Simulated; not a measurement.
# Lattice dynamics of Y2N monolayer

Wanted: phonon frequencies of Y2N monolayer and what follows from them.

Calculated with an electronic-structure code; DFT LDA, scalar-relativistic, plane waves, PAW; PAW set soft_1.

### 1. Starting point

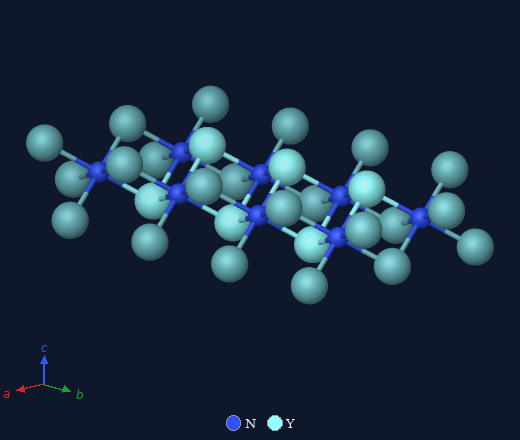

Start, viewed from a free direction; nitrogen blue, yttrium teal. 1×3×1 cells are drawn. Some periodic images of atoms are drawn too.

The cell holds 3 atoms: 1 N and 2 Y. Cell: a = 3.600 Å, b = 3.600 Å, c = 20.000 Å, α = 90.0°, β = 90.0°, γ = 120.0°. Vacuum lies along c.

### 2. Bringing the structure to rest

The cell and atoms are relaxed, since residual forces and stress would shift the frequencies.

The program solves this slab on a cell height of its own, 28.6 Å, in place of the one typed.

File input.yaml:

```yaml
crystal:
  lattice:
    - [3.6, 0.0, 0.0]
    - [-1.8, 3.11769, 0.0]
    - [0.0, 0.0, 20.0]
  atoms:
    - { symbol: "N", position: [0.0, 0.0, 0.5] }
    - { symbol: "Y", position: [0.333333, 0.666667, 0.56] }
    - { symbol: "Y", position: [0.666667, 0.333333, 0.44] }
  periodic: [true, true, false]
kpoints:
  mp_grid: { grid: [15, 15, 1] }
hamiltonian:
  xc: lda
  pseudopotentials: { kind: paw, paw: { folder: soft_1 }, xc_functional: pbe }
scf:
  occupations: { method: gaussian, width: 0.1 }
output:
  forces: true
  stress: true
  eigenvalues: true
relax:
  adjacent_minimum: "off"
  f_tol: 0.005
  max_steps: 80
  cell: { stress_2d_tol: 0.02 }
```

Started as:

```console
> dft run input.yaml --threads 4 --pin off --max-ram 16384MiB --backend cpu --events-out ev --progress --plain --runs-dir out
```

Numbers of over 12 decimals in the logs are rounded to 6 here.

The program printed:

```text
Warning: crystal.periodic: the lattice vector that does not repeat stood 0.000° off the slab's normal, 20.000 Å along it as the deck builds it. The run solves the slab on a vector along the normal, 28.600 Å long, with every atom where it was (on the deck's vector they left 17.60 Å outside them, and the widest stretch free of ions among them is 1.20 Å). A fractional position that the run reports is one of the run's ce [...]
Warning: the atoms were moved onto the symmetric positions of the space group found under crystal.symmetry.tolerance 1.0e-5 (fractional; no operation is sought that the atoms, as they stand in a round, miss by more than twice it, and no atom is moved by as much as it), and the run uses the moved positions. Before a round's move an operation carried an atom to 3.60e-6 Å from where it should land, the largest such dist [...]
crystal.periodic: the lattice vector that does not repeat stood 0.000° off the slab's normal, 20.000 Å along it as the deck builds it. The run solves the slab on a vector along the normal, 28.600 Å long, with every atom where it was (on the deck's vector they left 17.60 Å outside them, and the widest stretch free of ions among them is 1.20 Å). A fractional position that the run reports is one of the run's cell, which [...]
Engine: dft, aarch64-unknown-linux-gnu
Pseudopotentials: kind: paw
Pseudopotential: N, paw, valence charge 5, recommended cutoff 420 eV (normal), soft_1/N.paw
Pseudopotential: Y, paw, valence charge 11, recommended cutoff 420 eV (normal), soft_1/Y.paw
Functional definition: SPW92
  exchange = slater_x
  correlation = pw_c
Crystal: 3 atoms, lattice volume = 320.997 Å³
Basis set: ecut = 420 eV, 6203 PW (Γ)
Bands: 18, of which v1, the nominal top of the filled ones, is band 14 counted from 1 (13 counted from 0)
Symmetry: 12 space group operations
Space group: P-3m1 (ITA 164), of the structure as read, at distance tolerance 6.8e-5 Å
k-points: 27 of 225
Non-local potential: N, projectors of the file, l = 0: 2, l = 1: 2, l = 2: 1
Non-local potential: Y, projectors of the file, l = 0: 3, l = 1: 2, l = 2: 2, l = 3: 1
PAW form: soft (Blöchl's): semilocal exchange-correlation on the pseudo side does not see the compensation charge
PAW frozen core: N, regenerated for the run's functional, and the local potential with it (the file was generated under x = pbe(κ = 0.804, μ = 0.219515), c = pbe(β = 0.066725))
PAW frozen core: Y, regenerated for the run's functional, and the local potential with it (the file was generated under x = pbe(κ = 0.804, μ = 0.219515), c = pbe(β = 0.066725))
PAW one-centre angular grid: N, 110 points (default); XC on 64 Gauss nodes
PAW one-centre angular grid: Y, 590 points (default); XC on 64 Gauss nodes
Initial density: superposition of atomic densities (neutral atoms: chi_scale 0, normalization atom)
Initial wavefunctions: pseudopotential atomic-orbital guess
Functional: x = slater, c = lda
SCF iter   1: F=—  HF=-7872.537519 eV  |F-HF|=—  |Δ(HF+E_count)|=         —  Δρ=5.11e-2  dr2=2.51e1  ethr=3.10e-3  ⟨swp⟩=11.4  Hψ=3865  notcnv=0
preconditioner: auto → LDOS  [insulator: Δε(μ)=0.097 eV  Ē_g=6.809 eV  σ=0.100 eV  W_gap=0.51  n_scr=16 (ndim 8)  ℏωp=6.2 eV  f_vac=0.713  D(μ)=2.52/eV (n_scr^D=10)  ε∞_Penn≈1.8  β→1.0]
SCF iter   2: F=—  HF=-7867.312105 eV  |F-HF|=—  |Δ(HF+E_count)|=    5.23e0  Δρ=2.06e-2  dr2=1.55e0  ethr=3.10e-3  ⟨swp⟩=5.5  Hψ=1626  notcnv=0  defer=2
SCF iter   3: F=—  HF=-7867.143119 eV  |F-HF|=—  |Δ(HF+E_count)|=   1.69e-1  Δρ=6.20e-3  dr2=2.57e-1  ethr=3.10e-3  ⟨swp⟩=4.1  Hψ=1378  notcnv=0
SCF iter   4: F=—  HF=-7867.082401 eV  |F-HF|=—  |Δ(HF+E_count)|=   6.07e-2  Δρ=2.48e-3  dr2=2.77e-2  ethr=9.51e-4  ⟨swp⟩=3.8  Hψ=1371  notcnv=0
SCF iter   5: F=—  HF=-7867.078521 eV  |F-HF|=—  |Δ(HF+E_count)|=   3.88e-3  Δρ=6.78e-4  dr2=3.56e-3  ethr=1.03e-4  ⟨swp⟩=3.2  Hψ=897  notcnv=0
SCF iter   6: F=—  HF=-7867.078379 eV  |F-HF|=—  |Δ(HF+E_count)|=   1.41e-4  Δρ=2.57e-4  dr2=5.63e-4  ethr=1.32e-5  ⟨swp⟩=2.9  Hψ=871  notcnv=0
SCF iter   7: F=—  HF=-7867.078324 eV  |F-HF|=—  |Δ(HF+E_count)|=   5.49e-5  Δρ=4.99e-5  dr2=1.63e-5  ethr=2.08e-6  ⟨swp⟩=3.1  Hψ=901  notcnv=0
SCF iter   8: F=—  HF=-7867.078448 eV  |F-HF|=—  |Δ(HF+E_count)|=   1.24e-4  Δρ=1.44e-5  dr2=8.09e-7  ethr=6.03e-8  ⟨swp⟩=3.2  Hψ=1018  notcnv=0
SCF iter   9: F=—  HF=-7867.078448 eV  |F-HF|=—  |Δ(HF+E_count)|=   1.92e-7  Δρ=4.62e-6  dr2=1.10e-7  ethr=3.70e-10  ⟨swp⟩=15.2  Hψ=4183  notcnv=0
iter 10 did not close the SCF: its close was put off until two iterations running show no level that it waits for move by more than its bar (scf_convergence_deferred on its scf_iter line)
SCF iter  10: F=-7867.078448 eV  HF=-7867.078448 eV  |F-HF|=8.22e-10  |Δ(HF+E_count)|=   4.11e-9  Δρ=1.03e-6  dr2=4.00e-9  ethr=3.70e-10  ⟨swp⟩=5.0  Hψ=1750  notcnv=0
SCF iter  11: F=-7867.078448 eV  HF=-7867.078448 eV  |F-HF|=1.31e-10  |Δ(HF+E_count)|=  4.38e-10  Δρ=2.23e-7  dr2=1.66e-10  ethr=1.48e-11  ⟨swp⟩=2.0  Hψ=1675  notcnv=0
SCF 1 converged in 11 iterations: F = -7867.078448 eV  dr2 = 1.66e-10
  greatest PAW one-centre occupation: 0.992 electrons in one spin orbital (limit 2), on the Y atom at site 2 (counted from 0), in its partial waves of l = 0
relax step   1: F+E_penalty+E_count = -7867.07844836 eV  Δ(F+E_penalty+E_count) = +0.000e0 eV  max|allowed force component| = 3.784e-1 eV/Å  Δτ_max = 0.0000 Å  P = -5.530 N/m  Ω = 320.997 Å³  fix = [c, alpha, beta]  reactions: c -0.000 N/m  (11 SCF iters, dr2 threshold 1.00e-7 eV, accepted)
Crystal: 3 atoms, lattice volume = 290.461 Å³
Basis set: ecut = 420 eV, 5663 PW (Γ)
Initial density: handed on by an earlier stage of this run
Initial wavefunctions: those handed on with the density
iter 1 solved again at ethr=9.73e-4 eV; its pass at ethr=3.10e-3 eV (dr2=2.63e-1 eV) is discarded
SCF iter   1: F=—  HF=-7867.383470 eV  |F-HF|=—  |Δ(HF+E_count)|=         —  Δρ=6.99e-3  dr2=2.63e-1  ethr=9.73e-4  ⟨swp⟩=1.4  Hψ=4995  notcnv=0
preconditioner: auto → LDOS  [metal: Δε(μ)=0.050 eV  Ē_g=4.283 eV  σ=0.100 eV  W_gap=0.27  n_scr=16 (ndim 8)  ℏωp=6.5 eV  f_vac=0.700  D(μ)=4.06/eV (n_scr^D=14)  β→1.0]
SCF iter   2: F=—  HF=-7867.331747 eV  |F-HF|=—  |Δ(HF+E_count)|=   5.17e-2  Δρ=3.90e-3  dr2=8.24e-2  ethr=9.73e-4  ⟨swp⟩=3.9  Hψ=1199  notcnv=0
SCF iter   3: F=—  HF=-7867.315017 eV  |F-HF|=—  |Δ(HF+E_count)|=   1.67e-2  Δρ=1.28e-3  dr2=8.33e-3  ethr=3.05e-4  ⟨swp⟩=3.0  Hψ=1209  notcnv=0
SCF iter   4: F=—  HF=-7867.313367 eV  |F-HF|=—  |Δ(HF+E_count)|=   1.65e-3  Δρ=6.89e-4  dr2=1.62e-3  ethr=3.09e-5  ⟨swp⟩=3.3  Hψ=1059  notcnv=0
[...]
SCF iter   2: F=—  HF=-7867.400625 eV  |F-HF|=—  |Δ(HF+E_count)|=   1.46e-2  Δρ=3.23e-3  dr2=3.18e-2  ethr=4.39e-4  ⟨swp⟩=3.2  Hψ=996  notcnv=0
SCF iter   3: F=—  HF=-7867.395140 eV  |F-HF|=—  |Δ(HF+E_count)|=   5.49e-3  Δρ=9.18e-4  dr2=3.45e-3  ethr=1.18e-4  ⟨swp⟩=2.9  Hψ=1076  notcnv=0
SCF iter   4: F=—  HF=-7867.394678 eV  |F-HF|=—  |Δ(HF+E_count)|=   4.62e-4  Δρ=1.79e-4  dr2=2.20e-4  ethr=1.28e-5  ⟨swp⟩=3.0  Hψ=738  notcnv=0
SCF iter   5: F=—  HF=-7867.394792 eV  |F-HF|=—  |Δ(HF+E_count)|=   1.13e-4  Δρ=6.26e-5  dr2=1.07e-5  ethr=8.15e-7  ⟨swp⟩=3.4  Hψ=987  notcnv=0
SCF iter   6: F=—  HF=-7867.394796 eV  |F-HF|=—  |Δ(HF+E_count)|=   4.47e-6  Δρ=1.85e-5  dr2=1.33e-6  ethr=3.95e-8  ⟨swp⟩=3.6  Hψ=1097  notcnv=0
SCF iter   7: F=-7867.394796 eV  HF=-7867.394796 eV  |F-HF|=7.75e-8  |Δ(HF+E_count)|=   3.24e-7  Δρ=6.46e-6  dr2=2.14e-7  ethr=1.11e-9  ⟨swp⟩=12.9  Hψ=3263  notcnv=0
the search or the solves at the SCF's close seem to have found levels that the self-consistency loop had missed (the run counts 1). By its estimate they hold under 1e-12 electrons; where the run keeps them, the occupations were computed again with them
SCF 3 converged in 7 iterations: F = -7867.394796 eV  dr2 = 2.14e-7
relax step   3: F+E_penalty+E_count = -7867.39479630 eV  Δ(F+E_penalty+E_count) = -8.162e-2 eV  max|allowed force component| = 2.642e-1 eV/Å  Δτ_max = 0.0489 Å  P = -1.517 N/m  Ω = 286.219 Å³  energy of the carried Pulay correction = +5.112e-3 eV  fix = [c, alpha, beta]  reactions: c -0.000 N/m  (7 SCF iters, dr2 threshold 3.00e-7 eV, accepted)
[...]
relax step   4: F+E_penalty+E_count = -7867.40642182 eV  Δ(F+E_penalty+E_count) = -1.163e-2 eV  max|allowed force component| = 3.040e-2 eV/Å  Δτ_max = 0.0118 Å  P = +0.347 N/m  Ω = 280.239 Å³  energy of the carried Pulay correction = +6.051e-3 eV  fix = [c, alpha, beta]  reactions: c +0.000 N/m  (6 SCF iters, dr2 threshold 3.00e-7 eV, accepted)
[...]
relax step   5: F+E_penalty+E_count = -7867.40670087 eV  Δ(F+E_penalty+E_count) = -2.790e-4 eV  max|allowed force component| = 7.425e-4 eV/Å  Δτ_max = 0.0000 Å  P = +0.015 N/m  Ω = 281.419 Å³  energy of the carried Pulay correction = +5.864e-3 eV  fix = [c, alpha, beta]  reactions: c +0.000 N/m  (5 SCF iters, dr2 threshold 1.96e-7 eV, accepted)
[...]
relax step   6: F+E_penalty+E_count = -7867.40383713 eV  Δ(F+E_penalty+E_count) = +2.864e-3 eV  max|allowed force component| = 1.060e-3 eV/Å  Δτ_max = 0.0000 Å  P = -0.042 N/m  Ω = 281.419 Å³  fix = [c, alpha, beta]  reactions: c -0.000 N/m  stress off target by 4.17e-2 N/m on what of the cell is left free  SCF on the basis re-selected at this cell (its energy is not comparable with the rows above)  (7 SCF iters)
[...]
relax step   7: F+E_penalty+E_count = -7867.40387405 eV  Δ(F+E_penalty+E_count) = -3.692e-5 eV  max|allowed force component| = 1.593e-4 eV/Å  Δτ_max = 0.0004 Å  P = -0.002 N/m  Ω = 281.243 Å³  energy of the carried Pulay correction = +2.819e-5 eV  fix = [c, alpha, beta]  reactions: c -0.000 N/m  (5 SCF iters, dr2 threshold 2.83e-9 eV, accepted)
iter 1 solved again at ethr=7.45e-8 eV; its pass at ethr=3.10e-3 eV (dr2=2.01e-5 eV) is discarded
SCF iter   1: F=—  HF=-7867.403840 eV  |F-HF|=—  |Δ(HF+E_count)|=         —  Δρ=1.31e-6  dr2=2.18e-9  ethr=7.45e-8  ⟨swp⟩=6.6  Hψ=6092  notcnv=0
eigensolver tolerance schedule: the retry pair's looser diagonalisation over-reported the residual by 9227.25 of it (diagonalisation noise at 0.29 of the residual, at the tolerance the schedule requests for it); recorded, not acted on — ethr = c·dr2/N_el stays at c = 1.0e-1
preconditioner: auto → LDOS  [metal: Δε(μ)=0.030 eV  Ē_g=4.572 eV  σ=0.100 eV  W_gap=0.17  n_scr=16 (ndim 8)  ℏωp=6.6 eV  f_vac=0.707  D(μ)=3.29/eV (n_scr^D=12)  β→1.0]
SCF iter   2: F=—  HF=-7867.403839 eV  |F-HF|=—  |Δ(HF+E_count)|=   8.64e-7  Δρ=5.29e-7  dr2=2.05e-9  ethr=8.07e-12  ⟨swp⟩=6.0  Hψ=1934  notcnv=0
SCF iter   3: F=—  HF=-7867.403839 eV  |F-HF|=—  |Δ(HF+E_count)|=  1.95e-10  Δρ=1.47e-7  dr2=3.28e-10  ethr=7.58e-12  ⟨swp⟩=1.5  Hψ=525  notcnv=0
SCF iter   4: F=—  HF=-7867.403839 eV  |F-HF|=—  |Δ(HF+E_count)|=  4.55e-12  Δρ=8.47e-8  dr2=2.50e-11  ethr=1.21e-12  ⟨swp⟩=3.2  Hψ=735  notcnv=0
SCF iter   5: F=—  HF=-7867.403839 eV  |F-HF|=—  |Δ(HF+E_count)|=  6.37e-12  Δρ=4.27e-8  dr2=5.80e-12  ethr=1.00e-12  ⟨swp⟩=1.4  Hψ=508  notcnv=0
SCF iter   6: F=-7867.403839 eV  HF=-7867.403839 eV  |F-HF|=8.00e-11  |Δ(HF+E_count)|=  2.73e-12  Δρ=9.69e-9  dr2=3.15e-13  ethr=1.00e-12  ⟨swp⟩=13.5  Hψ=3218  notcnv=0
SCF 8 converged in 6 iterations: F = -7867.403839 eV  dr2 = 3.15e-13
relax step   8: F+E_penalty+E_count = -7867.40383889 eV  Δ(F+E_penalty+E_count) = +3.516e-5 eV  max|allowed force component| = 1.501e-4 eV/Å  Δτ_max = 0.0000 Å  P = -0.002 N/m  Ω = 281.243 Å³  fix = [c, alpha, beta]  reactions: c -0.000 N/m  stress off target by 2.21e-3 N/m on what of the cell is left free  SCF on the basis re-selected at this cell (its energy is not comparable with the rows above)  (6 SCF iters)
basis re-selected at this cell: Δ(F+E_penalty+E_count) = +3.516e-5 eV, ΔP = -0.000 N/m vs the last step (what re-selecting the basis moved, of the pressure what is left beyond the Pulay correction that the steps carried, after the strain that the cell walked since its last selection, with what the two solves' SCF thresholds leave and, on support functions, any second-order correction that the steps lacked; it is no m [...]
SCF converged after 6 iterations
Free energy (F): -7867.403839 eV
Harris-Foulkes:  -7867.403839 eV  (|F-HF|=8.00e-11)
Internal energy: -7867.387377 eV  (E = F + TS)
E sigma→0 (E₀):  -7867.395608 eV
Entropy (-TS):   -0.016462 eV (-5.487 meV/atom)
Fermi energy:    -4.163583 eV
--- Per-component energies (eV) ---
  E_band       = -604.983211
  E_kinetic    = 766.402657
  E_local      = -39116.957324  (includes V_loc(G=0)·N_el)
  E_nonlocal   = 97.666931
  E_hartree    = 19119.631353
  E_xc         = -415.008984
  E_vxc        = -487.814671  (∫ρ·V_xc dr)
  E_paw        = -5547.861201  (= ΣΔE_a)
  E_vpaw       = -103.544432  (= ΣTr[D̂ρ^β])
  E_aug_tail   = 0.000862  (compensation charges beyond the density's cutoff)
  E_ewald      = 17227.999115
  E_core_change = 0.739214  (= ΣΔE_core)
  E_smearing   = -0.016462  (= −TS)
  E_closure    = -0.000000  (closes the sum)
  Σ components = -7867.403839   (vs F -7867.403839, Δ=0.00e0)
--- Forces (eV/Å), atoms counted from 1 ---
  atom   1  N      0.00000000    -0.00000000     0.00000000
  atom   2  Y      0.00000000    -0.00000000    -0.00015011
  atom   3  Y     -0.00000000     0.00000000     0.00015011
  max |Σ_I F_I| component: 1.85e-17 eV/Å
--- 2D stress c σ (N/m, compression-positive) ---
       -0.002210      -0.000000      -0.000000
       -0.000000      -0.002210       0.000000
       -0.000000       0.000000      -0.000000
  P = ½ c Tr σ = -0.0022 N/m
--- Band table (eV; the first three rows and the last of 27) ---
  k-point 0: bands = [... 10 lower, -7.8129, -7.8129, -5.8713, -4.7559, -3.3916, -2.4354, -2.4354, -1.9114]
  k-point 1: bands = [... 10 lower, -7.9418, -7.7985, -5.7006, -4.7598, -3.3216, -2.9004, -2.3375, -1.6893]
  k-point 2: bands = [... 10 lower, -8.1997, -7.7634, -5.3385, -4.7494, -3.5707, -3.0811, -2.0602, -1.7849]
  k-point 26: bands = [... 10 lower, -8.3619, -7.7596, -3.7848, -3.7848, -3.7832, -2.8113, -1.3434, -1.3434]
--- Relaxed structure (6 steps of the walk, 6 accepted, 2 SCFs on fresh bases) ---
  F+E_penalty+E_count = -7867.40383889 eV   max|allowed force component| = 1.501e-4 eV/Å   (the final SCF, on the basis selected at the relaxed cell)
  cell:  # Å, volume = 281.2431 Å³
    - [3.369711, 0.0, 0]
    - [-1.684855, 2.918255, 0]
    - [0, 0, 28.6]
  atoms:
    - { symbol: N, position: [0, 0, 0.349650] }
    - { symbol: Y, position: [0.333333, 0.666667, 0.395729] }
    - { symbol: Y, position: [0.666667, 0.333333, 0.303572] }
```

Elapsed: 29 s, on 4 threads of Arm Neoverse V1, shared host; peak memory 0.61 GiB.

This run has no spin polarisation although its electron count is odd.

Relaxation path:

```tsv
step	energy less that of the first step (eV)	largest force component (eV/Å)	volume (Å³)
1	0.0000	0.3784	321.00
2	-0.2347	0.9040	290.46
3	-0.3163	0.2642	286.22
4	-0.3280	0.0304	280.24
5	-0.3283	0.0007	281.42
6*	-0.3254	0.0011	281.42
7	-0.3254	0.0002	281.24
8*	-0.3254	0.0001	281.24
```

Relaxation steps marked * repeat the geometry before them on a plane-wave basis chosen anew for their cell, so energy and pressure can jump there.

The run keeps the 12 symmetry operations that it works with, so distortions that break them were not tested.

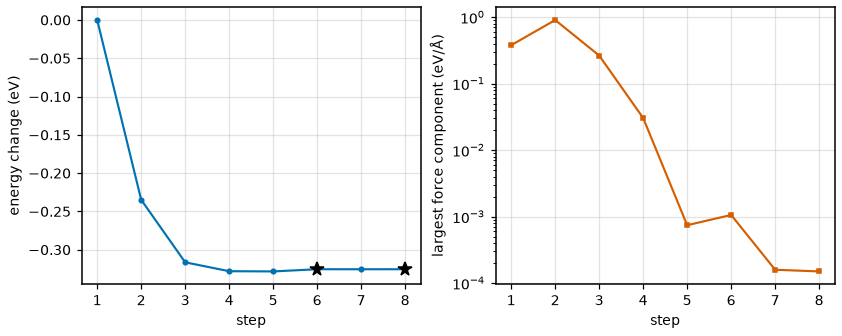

Energy and largest force along the relaxation. Stars mark steps on a basis chosen anew.

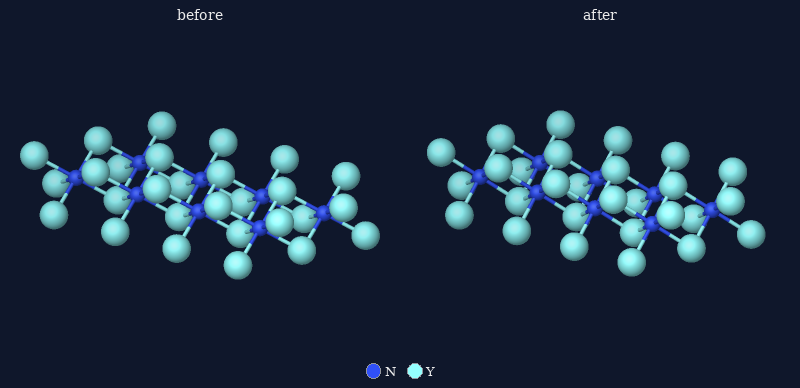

Before and after, at one scale.

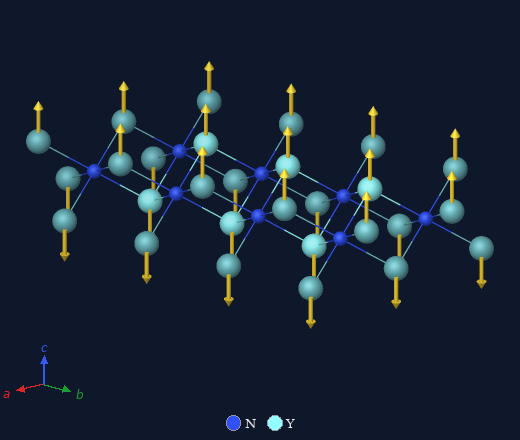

Displacements in the relaxation, exaggerated, measured against the changing cell; the longest in the cell stands for 0.12 Å. 1×3×1 cells are drawn. Some periodic images of atoms are drawn too.

```tsv
cell as run	before	after	change
a (Å)	3.600	3.370	-6.4 %
b (Å)	3.600	3.370	-6.4 %
```

The atoms that moved most (Å, along periodic axes as changes of fractional coordinates times the final cell, across vacuum about the mean position):

```tsv
atom	dx	dy	dz	length
Y2	0.000	0.000	0.118	0.118
Y3	0.000	0.000	-0.118	0.118
```

Final coordinates:

```xyz
3
Lattice="3.3697 0.0000 0.0000 -1.6849 2.9183 0.0000 0.0000 0.0000 28.6000" Properties=species:S:1:pos:R:3
N     0.0000    0.0000   10.0000
Y     0.0000    1.9455   11.3178
Y     1.6849    0.9728    8.6822
```

This step gave:

```yaml
gap_on_the_k_mesh: 0 eV
area_per_atom: 3.278 Å²
```

The relaxation ends with a largest force component of 1.5e-4 eV/Å.

(Continued in part 2 of 3.)

[Logs are printed without paths, hosts, clocks, repeated set-up lines and the standing remarks that a program may print on its own settings, such as how far it seeks lower states.]

[Hosts, paths, dates, database ids (printed as entryN), source tags and the programs' standing remarks are cut or masked in the printed files.]
